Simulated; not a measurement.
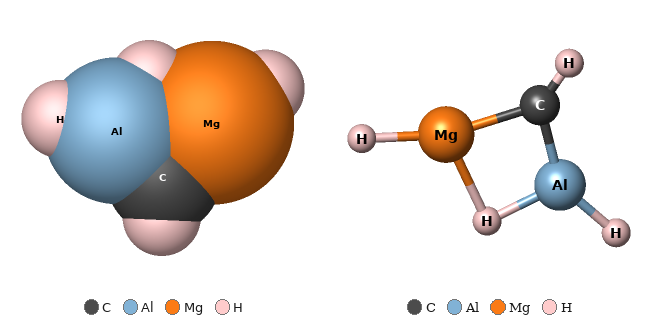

Both panels show the same species.

Charge −1, singlet. Computed geometry: PBE0-D4/def2-TZVPD optimisation. No frequency run is at hand to confirm it as a minimum.

What is the molecular formula?

Answer. CH4AlMg(-), 7 atoms: 1 carbon, 4 hydrogen, 1 aluminium and 1 magnesium.

Give the symmetry (Schoenflies symbol).

Answer. Cs.

Count the bonded pairs by element.

Answer. 2 Mg–H, 2 Al–H, 1 C–Al, 1 C–H, 1 C–Mg. Sticks follow a distance rule.

How many sets of symmetry-equivalent atoms are there?

Answer. 7: 1 C, 1 Al, 1 Mg, 1 H, 1 H, 1 H, 1 H.

Cost: the PBE0-D4/def2-TZVPD run behind this (7 atoms in its input) needed 17 s of wall time on 2 threads of Arm Neoverse V2. The host was shared, and the program was a development build.
